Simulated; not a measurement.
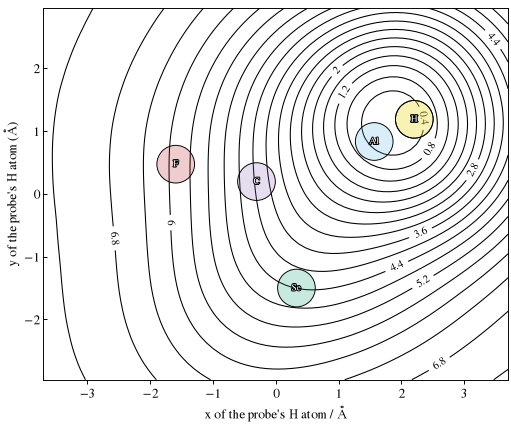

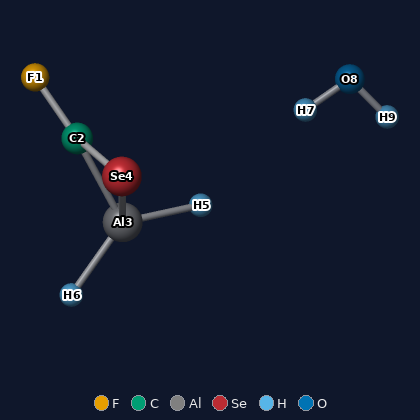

Energy landscape of CH₂AlFSe (SMILES F[C]([AlH2])=[Se]) with the probe H2O. 
- The probe is moved over a plane parallel to the molecule's main plane, 3.92 Å above it.
- Coordinates scanned: (1) x of the probe's H atom; (2) y of the probe's H atom.
- Nothing is relaxed (molecule and probe rigid, the probe upright with H nearest the plane).
- The grid has 21 × 17 points.
- Points are written as (first, second).
- Energies are in kJ/mol, from the lowest grid point.
- Computed with an electronic-structure code, RKS PBE-D4/def2-SVP.

In the figure: contour lines labelled in kJ/mol, labelled circles for the molecule's atoms, projected on the plane. Between grid points the surface is interpolated. The second picture is the structure at the lowest point.

> Describe this landscape.

The lowest grid point is at (1.85 Å, 1.11 Å). It is the only kind of minimum in the scanned range. The highest grid point, (−3.70 Å, 2.96 Å), lies 7.3 kJ/mol above the lowest. Near the minimum the well is nearly round, with a curvature of about 0.034 eV/Å².

The values on the grid:

```tsv
y of the probe's H atom ↓, x of the probe's H atom →	−3.33	−2.59	−1.85	−1.11	−0.37	0.37	1.11	1.85	2.59	3.33
2.59	7.2	7.1	6.7	6.1	5.3	4.3	3.3	2.7	3.2	4.4
1.85	7.2	6.9	6.4	5.6	4.5	3.1	1.5	0.8	1.5	3.2
1.11	7.1	6.8	6.2	5.3	4.1	2.5	0.8	0.0	0.8	2.8
0.37	7.1	6.8	6.2	5.2	4.0	2.7	1.4	0.8	1.6	3.3
−0.37	7.1	6.8	6.2	5.3	4.2	3.2	2.7	2.6	3.3	4.6
−1.11	7.2	6.8	6.2	5.4	4.5	3.9	3.9	4.3	4.9	5.8
−1.85	7.2	6.9	6.4	5.7	5.1	4.8	5.0	5.4	6.0	6.6
−2.59	7.2	7.0	6.6	6.2	5.8	5.8	6.0	6.3	6.7	7.0
```

The table holds every second grid line.

Time for the 357 points that were run: 38 min on 1 thread of Arm Neoverse N1 (shared host).
